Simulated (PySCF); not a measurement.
# C5H7S (SMILES [CH2]/C=C\C(C)=S) (doublet): what the fields show

Input file:

```
{"job": {"kind": "epr", "basis": "pcH-1"}, "charge": 0, "multiplicity": 2}
C      1.511799    -0.652174     0.909886
C      1.372702     0.556865     0.347964
C      0.358854     1.010088    -0.551803
C     -0.891856     0.499038    -0.780451
C     -1.491262    -0.663869    -0.060236
S     -1.868397     1.260948    -1.952107
H      0.856930    -1.477876     0.703965
H      2.337661    -0.854978     1.570477
H      2.134522     1.299236     0.558303
H      0.607518     1.907016    -1.105283
H     -1.132694    -1.598196    -0.493213
H     -1.226013    -0.641586     0.995382
H     -2.574155    -0.644027    -0.160611
```

Command:

```sh
OMP_NUM_THREADS=1 python probes_run.py task.json out
```

Geometry: GFN2-xTB.

Method: UKS B3LYP, pcH-1 on C H S, non-relativistic, mean-field spin-orbit, GIAO in PySCF.

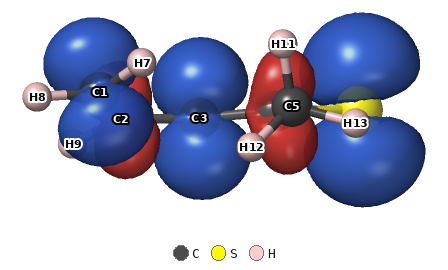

Figure 1. Isosurfaces of the spin density (α minus β) at +0.02 (blue) and −0.02 e/Å³ (red), seen from one side.

Which atoms carry the spin?

Answer. The unpaired spin (1 electron) lies mostly on S6 (about 0.5), C3 (about 0.3) and C1 (about 0.2), in electrons by Hirshfeld's partition.

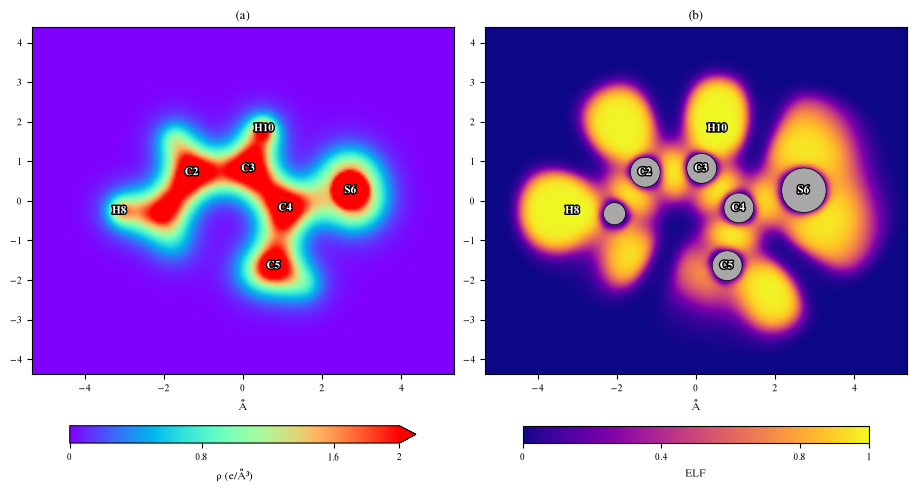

Figure 2. (a) electron density; (b) electron localisation function on the plane of atoms C4, C3 and H10. Grey discs cover the atomic cores in the ELF map.

Read the bonding off the picture.

Answer. The plane passes through C, S and H nuclei. C–C (1.37 Å): ρ is about 2.2 e/Å³ halfway; the ELF peaks at about 0.95 between the atoms, as expected for a covalent bond. C–S (1.70 Å): the density is about 1.5 e/Å³ at the midpoint; the ELF peaks at about 0.90 between the atoms; a covalent bond. C–H (1.08 Å): ρ at the midpoint is about 2.1 e/Å³; the ELF climbs to about 1 towards the hydrogen, as it does in any bond to H; a covalent bond by its length. C–C (1.43 Å): ρ is about 2 e/Å³ halfway; the ELF peaks at about 0.95 between the atoms: localised, covalent bonding. C–C (1.49 Å): ρ at the midpoint is about 1.7 e/Å³; the ELF peaks at about 0.95 between the atoms: localised, covalent bonding. The ELF also peaks beside S6, away from the bonds: non-bonding electrons, paired or unpaired.

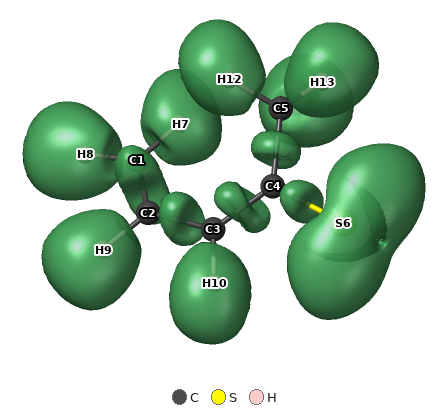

Figure 3. Isosurface of the ELF at 0.8 (green), seen at a tilt. Only the valence region is drawn (cores and ρ < 0.01 e/Å³ removed).

Where are the electrons localised?

Answer. At this value the surface marks out four regions between bonded C–C atoms (shared pairs), one region between bonded C–S atoms (shared pairs), seven regions around hydrogen nuclei and one ring or bowl of non-bonding electrons around S. Profiles from the grid: C–C (1.34 Å): the ELF peaks at about 0.95 between the atoms: a short, multiple covalent bond.

Time and hardware: the PySCF run behind this (13 atoms in its input) took 39 s (wall time) on one thread of Arm Neoverse V2, with a peak memory of 0.9 GiB. The host was shared with other jobs, which can slow a run.
